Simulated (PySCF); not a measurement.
C5H11Al

The calculation's input:

```
{"job": {"kind": "nmr", "xc": "PBE0", "basis": "pcSseg-1"}, "charge": 0, "multiplicity": 1}
C      1.901777     0.803949     0.197266
C      1.640702    -0.362778     0.884948
C      1.569992    -1.674472     0.298283
Al     0.160268    -0.527149    -0.701450
C     -1.634385    -0.208705     0.040681
C     -2.217897     1.175409    -0.250951
H      2.454638     0.794802    -0.747748
H      1.766784     1.772373     0.682690
H      1.171519    -0.247816     1.872236
H      2.301384    -1.916947    -0.482927
H      1.326170    -2.505458     0.964304
H      0.573055    -0.365949    -2.226213
H     -2.309586    -0.989065    -0.357789
H     -1.606124    -0.389122     1.130746
H     -2.263413     1.381980    -1.333100
H     -3.242708     1.293408     0.140367
H     -1.608616     1.977483     0.197584
```

Launched as:

```sh
OMP_NUM_THREADS=1 python probes_run.py task.json out
```

Geometry: PBE0-D3(BJ)/def2-SVP.

Level of theory: PBE0/pcSseg-1, SCF density, gas phase, non-relativistic in PySCF.

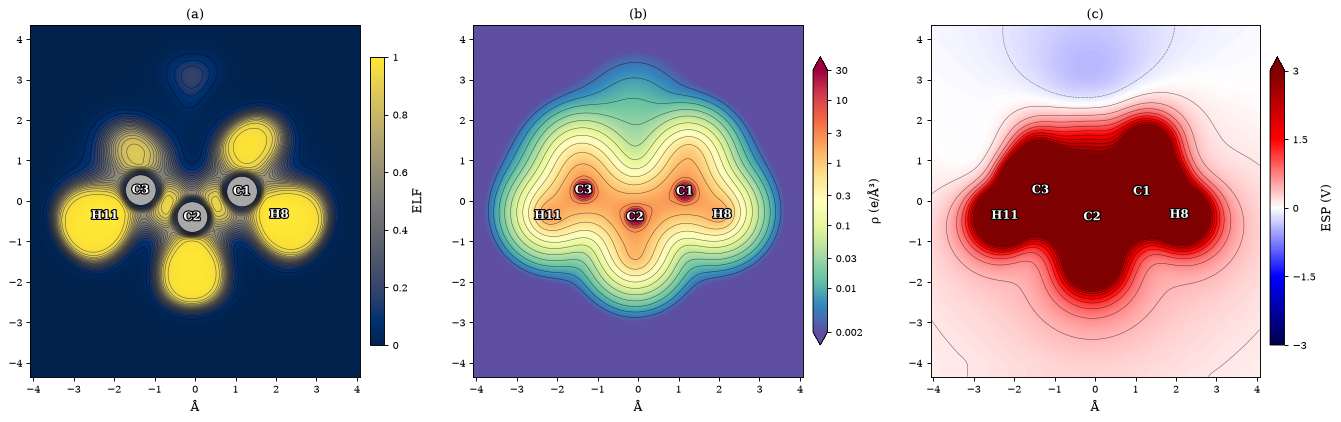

Figure 1. (a) electron localisation function; (b) electron density; (c) molecular electrostatic potential on the plane of atoms C1, C2 and C3. Grey discs cover the atomic cores in the ELF map.

**What does the map show?**

The section cuts through C and H sites. C–C (1.38 Å): the density is about 2.1 e/Å³ at the midpoint; the ELF peaks at about 0.95 between the atoms, as expected for a covalent bond. C–H (1.09 Å): ρ at the midpoint is about 2 e/Å³; the ELF climbs to about 1 towards the hydrogen, as it does in any bond to H (a covalent bond by its length). C–C (1.44 Å): ρ at the midpoint is about 1.9 e/Å³; the ELF peaks at about 0.95 between the atoms (localised, covalent bonding). In this plane, outside the dense part of the molecule, the potential is most negative (−0.4 V) near H12, which lies off the plane.

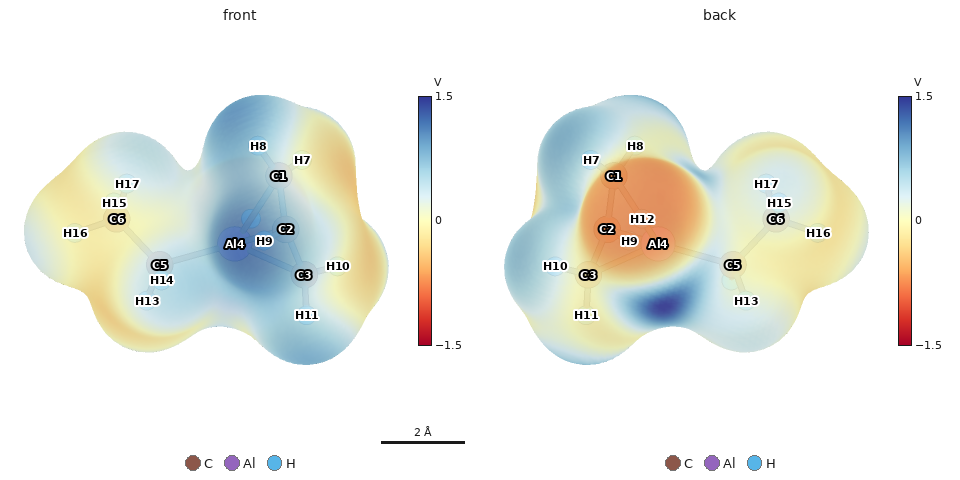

Figure 2. The electrostatic potential painted on the density surface at 0.002 e/bohr³, seen from the front and from behind; red is negative and blue positive.

**Where is the surface potential most negative and most positive?**

The most negative region (about −0.7 V) lies over H12, the most positive (about +1.4 V) over Al4.

Run time: the PBE0/pcSseg-1 NMR shielding run behind this (17 atoms in its input) needed 83 s on one thread of Intel Xeon at 2.5 GHz, with a peak memory of 0.78 GiB. The host was shared with other jobs, which can slow a run.
